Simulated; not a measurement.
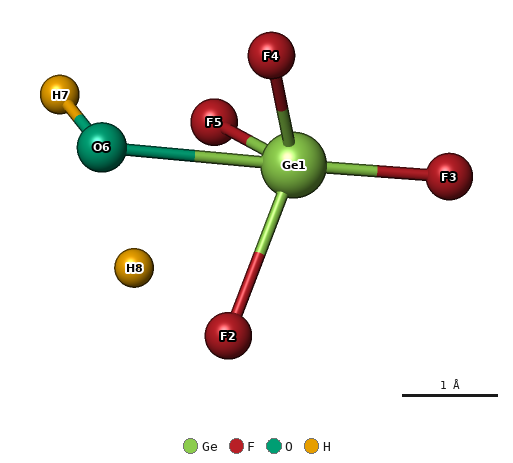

Figure 1. The input geometry (ball-and-stick view, seen at a tilt; atoms are numbered from 1 in the order of the input). Sticks mark near contacts.

Geometry relaxation, with input and output: GeH₂OF₄

The run: geometry relaxation of GeH₂OF₄. Method and program: RKS PBE/def2-SVP.

The input holds or restrains some coordinates. It belongs to a series of runs on one base structure; here: pulled along the bonds that form and break, towards end A. Figures and captions count atoms from 1; the log counts them from 0 in places.

What the program printed
```
The last accepted step is kept in [file] (removed where the run ends without a failure and the disk answers)
Engine: dft, x86_64-unknown-linux-gnu
Functional definition: PBE
  parameter kappa = 0.804
  parameter beta = 0.06672455060314922
  exchange = pbe_x(kappa = kappa, mu = beta*pi^2/3)
  correlation = pbe_c(beta = beta)
1202 factors; their error is unknown
mean field evaluation 1: about -69417.2714 eV, gradient 8.1e1 eV
mean field evaluation 2: about -69320.1302 eV, gradient 2.1e2 eV
mean field evaluation 4: about -69427.6916 eV, gradient 1.2e1 eV
mean field evaluation 8: about -69428.0324 eV, gradient 2.1e-1 eV
mean field evaluation 16: about -69427.9627 eV, gradient 2.5e-3 eV
mean field -69427.96271948 eV, -2551.4305699775 hartree, gradient 7.0e-5 eV, S^2 0.000000; 0 other end points of the search recorded, 0 dependent functions left out
the calculation of the forces begins
reference -69427.96274995 eV, -2551.4305710972 hartree; 39, 39 occupied and 73, 73 virtual orbitals, 1202 factors
relax step   1: F+E_penalty+E_count = -69427.96271948 eV  Δ(F+E_penalty+E_count) = +0.000e0 eV  max|allowed force component| = 3.675e0 eV/Å  E_restraint = 27.66989166 eV  max|allowed force component, restraints' pulls added| = 3.334e1 eV/Å  Δτ_max = 0.0000 Å  (31 SCF iters, accepted)
  distance Ge 0 - O 5 = 2.0700 Å
  distance H 7 - F 1 = 1.2235 Å
  distance Ge 0 - F 1 = 2.0300 Å
  distance H 7 - O 5 = 1.3393 Å
these checks for a lower state are left out or cut short: starts, cluster_reference, orbital_swaps, neighbouring_geometries, increment
1202 factors; their error is unknown
mean field -69428.86908232 eV, -2551.4638781975 hartree, gradient 1.7e-5 eV, S^2 0.000000; 0 other end points of the search recorded, 0 dependent functions left out
[... from here on the field's lines of each further geometry are left out, up to the last ...]
relax step   2: F+E_penalty+E_count = -69428.86908232 eV  Δ(F+E_penalty+E_count) = -9.064e-1 eV  max|allowed force component| = 4.499e0 eV/Å  E_restraint = 13.35286030 eV  max|allowed force component, restraints' pulls added| = 2.425e1 eV/Å  Δτ_max = 0.1955 Å  (35 SCF iters, accepted)
relax step   3: F+E_penalty+E_count = -69429.62529063 eV  Δ(F+E_penalty+E_count) = -7.562e-1 eV  max|allowed force component| = 5.942e0 eV/Å  E_restraint = 4.41871247 eV  max|allowed force component, restraints' pulls added| = 1.174e1 eV/Å  Δτ_max = 0.1948 Å  (35 SCF iters, accepted)
relax step   4: F+E_penalty+E_count = -69430.24109988 eV  Δ(F+E_penalty+E_count) = -6.158e-1 eV  max|allowed force component| = 4.344e0 eV/Å  E_restraint = 0.52125379 eV  max|allowed force component, restraints' pulls added| = 6.093e0 eV/Å  Δτ_max = 0.1939 Å  (35 SCF iters, accepted)
relax step   5: F+E_penalty+E_count = -69430.70647125 eV  Δ(F+E_penalty+E_count) = -4.654e-1 eV  max|allowed force component| = 1.391e0 eV/Å  E_restraint = 0.02180728 eV  max|allowed force component, restraints' pulls added| = 1.020e0 eV/Å  Δτ_max = 0.1946 Å  (34 SCF iters, accepted)
relax step   6: F+E_penalty+E_count = -69430.84685088 eV  Δ(F+E_penalty+E_count) = -1.404e-1 eV  max|allowed force component| = 8.690e-1 eV/Å  E_restraint = 0.02007865 eV  max|allowed force component, restraints' pulls added| = 5.070e-1 eV/Å  Δτ_max = 0.1999 Å  (33 SCF iters, accepted)
relax step   7: F+E_penalty+E_count = -69430.88300318 eV  Δ(F+E_penalty+E_count) = -3.615e-2 eV  max|allowed force component| = 8.214e-1 eV/Å  E_restraint = 0.01923421 eV  max|allowed force component, restraints' pulls added| = 8.998e-2 eV/Å  Δτ_max = 0.2000 Å  (29 SCF iters, accepted)
relax step   8: F+E_penalty+E_count = -69430.86311680 eV  Δ(F+E_penalty+E_count) = +1.989e-2 eV  max|allowed force component| = 1.095e0 eV/Å  E_restraint = 0.01798575 eV  max|allowed force component, restraints' pulls added| = 1.095e0 eV/Å  Δτ_max = 0.1985 Å  (28 SCF iters, rejected (line search))
relax step   9: F+E_penalty+E_count = -69430.88770839 eV  Δ(F+E_penalty+E_count) = -4.705e-3 eV  max|allowed force component| = 8.292e-1 eV/Å  E_restraint = 0.01972997 eV  max|allowed force component, restraints' pulls added| = 4.344e-1 eV/Å  Δτ_max = 0.0975 Å  (28 SCF iters, accepted)
the calculation of the forces begins
reference -69430.89063912 eV, -2551.5381690398 hartree; 39, 39 occupied and 73, 73 virtual orbitals, 1202 factors
relax step  10: F+E_penalty+E_count = -69430.89060732 eV  Δ(F+E_penalty+E_count) = -2.899e-3 eV  max|allowed force component| = 8.321e-1 eV/Å  E_restraint = 0.01923760 eV  max|allowed force component, restraints' pulls added| = 3.811e-2 eV/Å  Δτ_max = 0.0391 Å  (24 SCF iters, accepted)
  distance Ge 0 - O 5 = 2.9585 Å
  distance H 7 - F 1 = 2.1236 Å
  distance Ge 0 - F 1 = 1.7082 Å
  distance H 7 - O 5 = 0.9915 Å
1202 factors; their error is unknown
mean field evaluation 96: about -69430.9640 eV, gradient 6.2e-1 eV
```

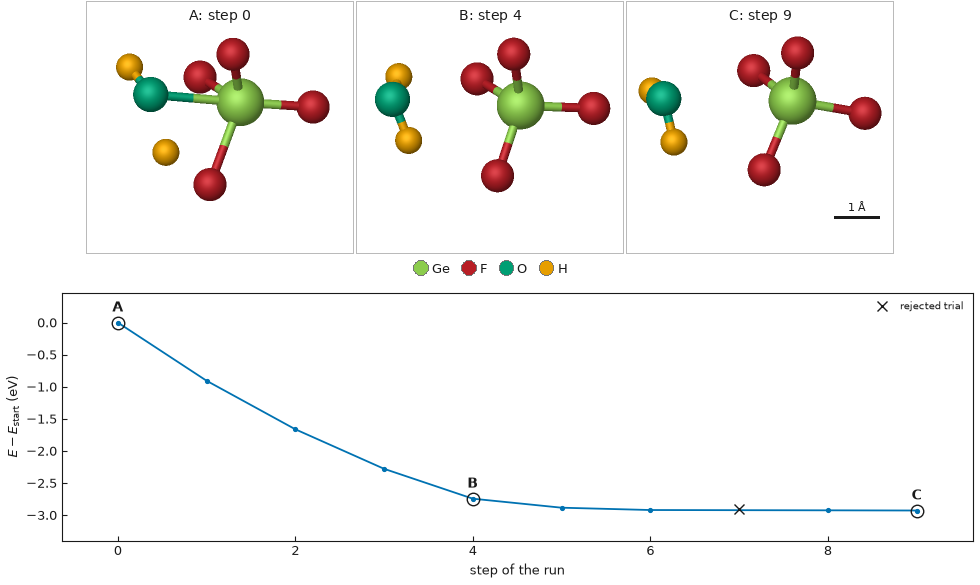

Figure 2. Frames of the restrained relaxation (ball-and-stick view, seen at a tilt) above the curves, on which the letters mark them (the first geometry is step 0 here and step 1 in the log).

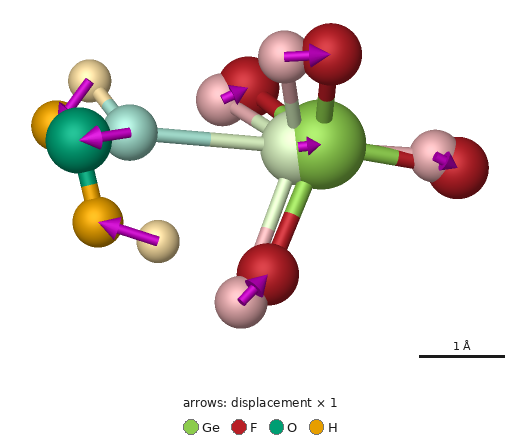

Figure 3. Start (faint) and end (solid) with the displacements as pink arrows, at true length (ball-and-stick view, seen at a tilt). The two geometries are laid on each other by the best rigid fit. After 9 geometry steps the energy has fallen by 2.928 eV. The largest force component goes from 3.7 to 0.83 eV/Å. The line search rejected the trial step at point 7 (counted from 0) and went back. H8 moves most after the best rigid fit: 0.75 Å. By element the largest moves are H 0.75 Å, O 0.64 Å, F 0.55 Å, Ge 0.27 Å. Among the contacts that change: Ge1–O6 2.070 → 2.959 Å, O6–H8 1.339 → 0.991 Å, Ge1–F2 2.030 → 1.708 Å, Ge1–F5 1.679 → 1.728 Å. New bonds form: O6–H8 (1.34 → 0.99 Å). Bonds break: Ge1–O6 (2.07 → 2.96 Å). Among the angles that change: F2–Ge1–F4 109.5° → 113.4°, F2–Ge1–F3 109.4° → 106.0°, F3–Ge1–F4 109.5° → 106.6°. (Atoms are counted from 1 in the order of the input.)

```
mean field -69430.89060732 eV, -2551.5381678710 hartree, gradient 8.3e-5 eV, S^2 0.000000; 1 other end points of the search recorded, 0 dependent functions left out
the calculation of the forces begins
reference -69430.89063912 eV, -2551.5381690398 hartree; 39, 39 occupied and 73, 73 virtual orbitals, 1202 factors
Total energy: -69430.89063912 eV, -2551.5381690398 hartree
Atom 0 at     0.236447     0.084381    -0.106332 Å, force    -0.301775     0.026370    -0.715834 eV/Å
Atom 1 at     0.170630     0.016720     1.599240 Å, force     0.078750    -0.023052     0.832058 eV/Å
Atom 2 at     1.904136    -0.055539    -0.522368 Å, force    -0.004277    -0.010894     0.001261 eV/Å
Atom 3 at    -0.305384     1.581537    -0.750404 Å, force    -0.006169     0.001948     0.005692 eV/Å
Atom 4 at    -0.558141    -1.287683    -0.792846 Å, force     0.008798     0.004873    -0.001519 eV/Å
Atom 5 at    -2.516468     0.027426     0.975828 Å, force     0.680475    -0.084141     0.344962 eV/Å
Atom 6 at    -2.651297    -0.885695     0.655896 Å, force    -0.008242    -0.007721    -0.015575 eV/Å
Atom 7 at    -1.942122    -0.110848     1.772085 Å, force    -0.447561     0.092617    -0.451044 eV/Å
Dipole moment:    -0.092514    -0.300517     0.214829 e Å
```

Trajectory as extended XYZ (Å, eV, eV/Å), 10 frames, from step=1 to step=10
```
8
Properties=species:S:1:pos:R:3:forces:R:3 step=1 energy=-69427.96272
Ge    0.0000    0.0000    0.0000   -3.1945   0.3673   2.2751
F     0.0000    0.0000    2.0300   -0.0883   0.1805  -1.3995
F     1.5842    0.0000   -0.5594    1.4600  -0.0484  -0.0073
F    -0.7913    1.3709   -0.5594    1.4630   3.2128  -2.0005
F    -0.7913   -1.3709   -0.5594    1.3611  -3.6745  -2.3820
O    -1.9644    0.0000    0.6527   -0.6107   0.3465   3.1834
H    -2.5095   -0.6297    0.0813    1.0838   0.4609   1.7192
H    -1.1899    0.0000    1.7453   -1.4744  -0.8451  -1.3884
8
Properties=species:S:1:pos:R:3:forces:R:3 step=2 energy=-69428.86908
Ge    0.0840    0.0023    0.0253   -4.4994   0.4852   2.5690
F     0.1239    0.0025    1.9630    0.1139   0.0385  -2.1136
F     1.6265   -0.0004   -0.5673    2.4056  -0.0669  -0.5597
F    -0.7575    1.3815   -0.5665    1.3463   1.1089  -0.8300
F    -0.7576   -1.3824   -0.5693    1.1361  -1.3438  -0.8928
O    -2.1197    0.0102    0.7710    1.0855   0.9233   2.4854
H    -2.5087   -0.6323    0.0993    1.1340   0.0902   1.9443
H    -1.3531   -0.0112    1.6756   -2.7220  -1.2354  -2.6026
8
Properties=species:S:1:pos:R:3:forces:R:3 step=3 energy=-69429.62529
Ge    0.1755    0.0067    0.0571   -5.9416   0.4733   1.9337
F     0.2528    0.0050    1.8888    0.2168  -0.0516  -1.7860
F     1.6700   -0.0015   -0.5817    3.4953  -0.0836  -1.2191
F    -0.7389    1.3762   -0.5659    1.5406  -0.1086  -0.0793
F    -0.7424   -1.3768   -0.5661    1.2979  -0.0245  -0.0189
O    -2.2473    0.0249    0.8574   -0.0052   0.5738   0.8047
H    -2.4935   -0.6338    0.1227    1.3443   0.4618   2.2176
H    -1.5384   -0.0305    1.6188   -1.9482  -1.2406  -1.8526
8
Properties=species:S:1:pos:R:3:forces:R:3 step=4 energy=-69430.24110
Ge    0.2407    0.0143    0.0708   -4.3437   0.2841  -0.6594
F     0.3476    0.0081    1.7943    0.1490  -0.0730   0.1307
F     1.7492   -0.0045   -0.6112    2.1420  -0.0740  -0.7720
F    -0.6985    1.3636   -0.5608    1.2787  -0.3877   0.2506
F    -0.7094   -1.3611   -0.5539    1.1378   0.4272   0.3913
O    -2.4253    0.0328    0.9339   -0.6907   0.0944  -0.6527
H    -2.4658   -0.6234    0.1678    0.7884   0.6216   1.8034
H    -1.7006   -0.0597    1.5902   -0.4616  -0.8928  -0.4919
8
Properties=species:S:1:pos:R:3:forces:R:3 step=5 energy=-69430.70647
Ge    0.2398    0.0402   -0.0050   -1.3905   0.1199  -1.1614
F     0.2903    0.0217    1.6972    0.1393  -0.0424   0.8588
F     1.8320   -0.0252   -0.6144    0.4095  -0.0220  -0.0840
F    -0.5643    1.4335   -0.6384    0.4650  -0.1302   0.0658
F    -0.6279   -1.3648   -0.5857    0.3677   0.2467   0.1732
O    -2.5379    0.0399    1.0105    0.4770  -0.0957  -0.2466
H    -2.4522   -0.6252    0.2782    0.1300   0.2447   0.9552
H    -1.8421   -0.1498    1.6888   -0.5978  -0.3209  -0.5610
8
Properties=species:S:1:pos:R:3:forces:R:3 step=6 energy=-69430.84685
Ge    0.2293    0.0825   -0.0616   -0.8690   0.0259  -0.7746
F     0.2152    0.0629    1.6438    0.1450  -0.0062   0.8412
F     1.8647   -0.0688   -0.5472    0.2622  -0.0077  -0.0902
F    -0.4228    1.5165   -0.7527    0.1894  -0.0238   0.0285
F    -0.6258   -1.3089   -0.6591    0.1496   0.0915   0.0489
O    -2.5148    0.0413    1.0388    0.6448  -0.2567  -0.0149
H    -2.5154   -0.7182    0.4113    0.0153   0.1604   0.4251
H    -1.8925   -0.2372    1.7579   -0.5373   0.0166  -0.4640
8
Properties=species:S:1:pos:R:3:forces:R:3 step=7 energy=-69430.88300
Ge    0.2207    0.0837   -0.0968   -0.2370   0.0521  -0.6796
F     0.1762    0.0225    1.6096    0.0795  -0.0047   0.8214
F     1.8846   -0.0424   -0.5249    0.0515  -0.0354  -0.0130
F    -0.3254    1.5620   -0.7785   -0.0533   0.0077   0.0232
F    -0.5640   -1.3113   -0.7511   -0.0553   0.0241   0.0014
O    -2.5173    0.0464    1.0204    0.7276  -0.1848   0.2421
H    -2.6049   -0.8138    0.5624   -0.0283   0.0132   0.0758
H    -1.9320   -0.1768    1.7900   -0.4848   0.1278  -0.4714
8
Properties=species:S:1:pos:R:3:forces:R:3 step=8 energy=-69430.86312 accepted=F
Ge    0.2470    0.1013   -0.1005   -0.3692  -0.1439  -0.7498
F     0.1882    0.0231    1.6062    0.0634   0.0366   0.7952
F     1.9090   -0.0615   -0.5333   -0.0168  -0.0118   0.0214
F    -0.2738    1.6001   -0.7564   -0.0270   0.0334   0.0409
F    -0.5802   -1.2640   -0.7649    0.1078   0.0190  -0.0458
O    -2.5139    0.0134    0.9514    0.5797  -1.0822   0.3013
H    -2.7131   -0.9318    0.6798    0.3118   1.0953   0.3171
H    -1.9252   -0.1103    1.7489   -0.6498   0.0535  -0.6803
8
Properties=species:S:1:pos:R:3:forces:R:3 step=9 energy=-69430.88771
Ge    0.2372    0.0877   -0.1031   -0.3426  -0.0119  -0.7020
F     0.1741    0.0189    1.6025    0.1037  -0.0015   0.8292
F     1.9031   -0.0471   -0.5258    0.0107  -0.0168   0.0015
F    -0.3113    1.5742   -0.7652   -0.0090   0.0115   0.0156
F    -0.5594   -1.2943   -0.7697    0.0193   0.0204  -0.0145
O    -2.5090    0.0405    0.9893    0.6194  -0.5265   0.1938
H    -2.6607   -0.8636    0.6250    0.0640   0.3932   0.1540
H    -1.9364   -0.1460    1.7782   -0.4655   0.1315  -0.4777
8
Properties=species:S:1:pos:R:3:forces:R:3 step=10 energy=-69430.89061
Ge    0.2364    0.0844   -0.1063   -0.3018   0.0264  -0.7158
F     0.1706    0.0167    1.5992    0.0788  -0.0231   0.8321
F     1.9041   -0.0555   -0.5224   -0.0043  -0.0109   0.0013
F    -0.3054    1.5815   -0.7504   -0.0062   0.0019   0.0057
F    -0.5581   -1.2877   -0.7928    0.0088   0.0049  -0.0015
O    -2.5165    0.0274    0.9758    0.6805  -0.0841   0.3450
H    -2.6513   -0.8857    0.6559   -0.0082  -0.0077  -0.0156
H    -1.9421   -0.1108    1.7721   -0.4476   0.0926  -0.4510
```

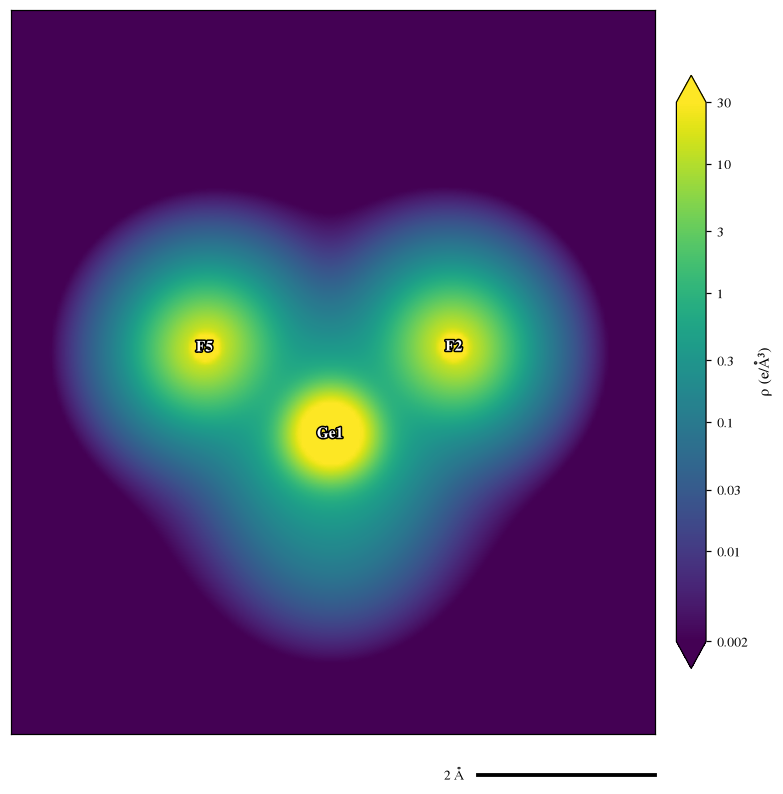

Figure 4. Total electron density on the plane of atoms F2, Ge1 and F5. Ge–F (1.71 Å): ρ is about 0.98 e/Å³ halfway.

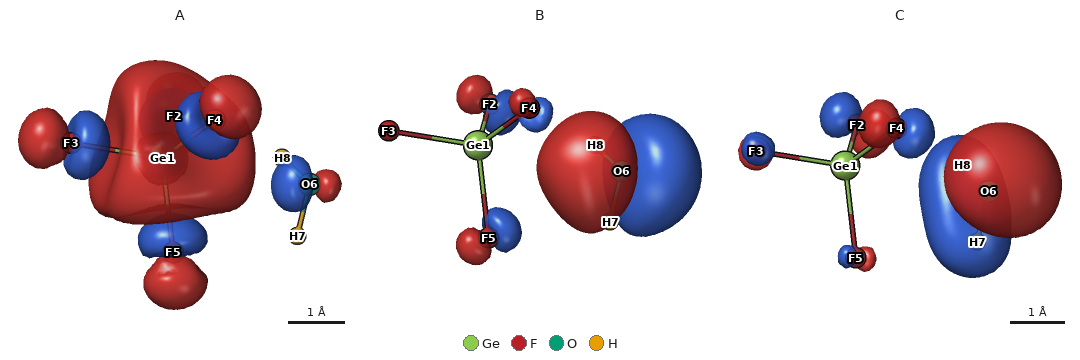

Figure 5. Three frontier orbitals at ±0.1 Å⁻³ᐟ² (red and blue are the two phases). C is the HOMO−1 (−9.30 eV). B is the HOMO (−7.40 eV). A is the LUMO (−2.89 eV). It lies mainly on Ge1 (45 %), F4 (15 %), F5 (15 %), F2 (10 %) and F3 (10 %). The HOMO–LUMO gap is 4.51 eV between the orbital energies.

The run was set up as follows.

Input
```yaml
crystal:
  periodic: [false, false, false]
  atoms:
    - { symbol: Ge, position_ang: [0.0, 0.0, 0.0] }
    - { symbol: F, position_ang: [0.0, 0.0, 2.03] }
    - { symbol: F, position_ang: [1.5842, 0.0, -0.5594] }
    - { symbol: F, position_ang: [-0.7913, 1.3709, -0.5594] }
    - { symbol: F, position_ang: [-0.7913, -1.3709, -0.5594] }
    - { symbol: O, position_ang: [-1.9644, 0.0, 0.6527] }
    - { symbol: H, position_ang: [-2.5095, -0.6297, 0.0813] }
    - { symbol: H, position_ang: [-1.1899, 0.0, 1.7453] }
basis:
  gaussian: { orbitals: def2-SVP }
hamiltonian:
  xc: pbe
relax:
  f_tol: 0.15
  max_steps: 25
  restrain:
    - { distance: [0, 5], at: 2.97, k: 30.0 }
    - { distance: [7, 1], at: 2.12, k: 30.0 }
    - { distance: [0, 1], at: 1.68, k: 30.0 }
    - { distance: [7, 5], at: 1.01, k: 30.0 }
output:
  orbitals: {}
```

Launch command:
```bash
dft run input.yaml --threads 2 --pin off --max-ram 3072MiB --backend cpu --events-out ev --progress --plain --runs-dir out
```

Key numbers

| quantity | value |
| --- | --- |
| outcome | converged under the restraints of the input |
| total energy | −69430.8906 eV |
| mean-field energy | −69430.8906 eV |
| largest force (length of the vector) at the end, held atoms and coordinates included | 0.836 eV/Å |
| hardware | 2 threads of Intel Xeon (Granite Rapids), 64 GiB of memory available, shared host |
| wall time | 15 s (CPU time 29 s) |
| peak memory | 0.17 GiB |
